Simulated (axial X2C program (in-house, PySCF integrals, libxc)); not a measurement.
**RaP⁺: relativistic diatomic calculation**

- system: RaP⁺, single determinant with Ω = 1. The distance is the PBE0 minimum at charge 1.
- method: expectation values, HF and Kohn-Sham, two-component X2C with atomic mean-field Coulomb and Gaunt terms, Ra dyall-cv3z, P dyall-v3z (cores contracted) (axial X2C program (in-house, PySCF integrals, libxc))

### Input
```
{"zs": [88, 15], "q": 1, "bas": ["dyall-cv3z", "dyall-v3z"], "r0": 2.75, "levels": ["PBE0", "HF", "LDA", "TPSSh", "PBE"], "nst": 3}
```

The line is the task of a batch: nuclear charges, charge, bases, the levels to run, a first guess of the distance and further settings. This report covers the levels named above. The log is that of the reference distance, started from orbitals converged before.

Launched within a batch (the task file carries these settings):
```bash
python <driver script> task.json out
```

### Log
```
two-component X2C + atomic mean field  PBE0
basis functions 225  fitting functions 1230  grid points 5087
iter        total energy     max residual
   1     -25341.119165460     7.84e-05
   2     -25341.119165461     4.08e-06
converged
one-electron -34899.81168519  Coulomb 9824.11023955  exact exchange -115.92273016  xc functional -355.02914437  nuclear repulsion 231.60275809  atomic mean-field constant -26.06860339
```

### Expectation values by level of theory

```
                                             quantity    PBE0     HF    LDA   TPSSh    PBE
effective field for an electron dipole moment (GV/cm)  −0.733  −4.06  0.419  −0.767  0.661
           field gradient at the first nucleus (a.u.)   −2.56  −2.42  −3.10   −2.66  −2.81
          field gradient at the second nucleus (a.u.)   −1.83  −1.98  −1.79   −1.86  −1.77
                           A∥/gI, first nucleus (MHz)    −681   −497  −1060    −502   −819
                          A∥/gI, second nucleus (MHz)    −181   −162   −153    −130   −184
```

Each column comes from one determinant with 2 or more unpaired spinors, which can mix states, in a basis with contracted cores. The levels disagree widely: the effective field runs from −4.06 to 0.661 GV/cm and A∥/gI at the first nucleus runs from −1060 to −497 MHz. They may not all have settled in the same state, and these values aren't reliable properties of the molecule.

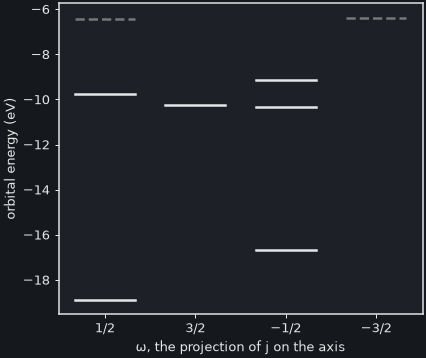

*Orbital energies (PBE0) near the frontier at 3.02 Å, filled (solid) and empty (dashed).*

The highest filled spinor (−1/2; 70 % P p, 14 % Ra s) lies at −9.13 eV, the lowest empty one (1/2; 54 % P p, 28 % Ra d) at −6.44 eV.

### Key numbers

- outcome: converged; the levels of theory disagree widely
- hardware: 1 thread of AMD EPYC (Zen 2), 12 GiB of memory available, shared host
- wall time: 5.1 s
- peak memory: 0.46 GiB
